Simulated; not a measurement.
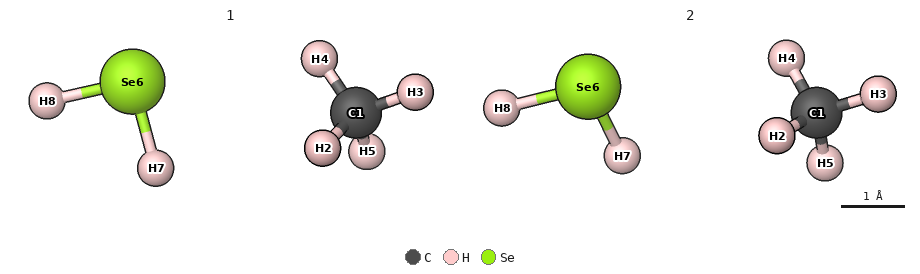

Two geometries of CH$_{6}$Se (coarse preliminary run), drawn at one scale. One is the start of a relaxation, the other its converged end. The picture is a ball-and-stick view, seen face on.

The calculation used an electronic-structure code, RKS PBE-D4/def2-SVP. Settings: force threshold 0.03 eV/Å; at most 250 steps.

### Which geometry has the lower energy?

Structure 2 is the relaxed one. The energy falls by 0.096 eV in 14 accepted moves (17 points after the start). Largest force component: 1.3 eV/Å at the start, 0.02 eV/Å at the end. The line search rejected the trial steps at points 5, 10, 12 of the run, counted from 0. The forces were under the threshold at step 3 (counted from 0), but the run went on from there. The largest move after the best rigid fit is that of H7, 0.54 Å. Largest moves by element: H 0.54 Å, Se 0.29 Å, C 0.02 Å. Some distances before and after: Se6–H8 1.433 → 1.485 Å, Se6–H7 1.437 → 1.484 Å, C1–H2 1.084 → 1.106 Å.

Limits of the set-up: the start holds two separate molecules, 2.9 Å apart at their closest, whose relative position is a soft coordinate.

The run behind this (8 atoms in its input) took 9 s of wall time on 4 threads of Arm Neoverse V1. The command was `dft run in.yaml --threads 4 --pin off --events-out ev --progress --plain --max-ram 9574MiB`. The host was shared, and the program was a development build.
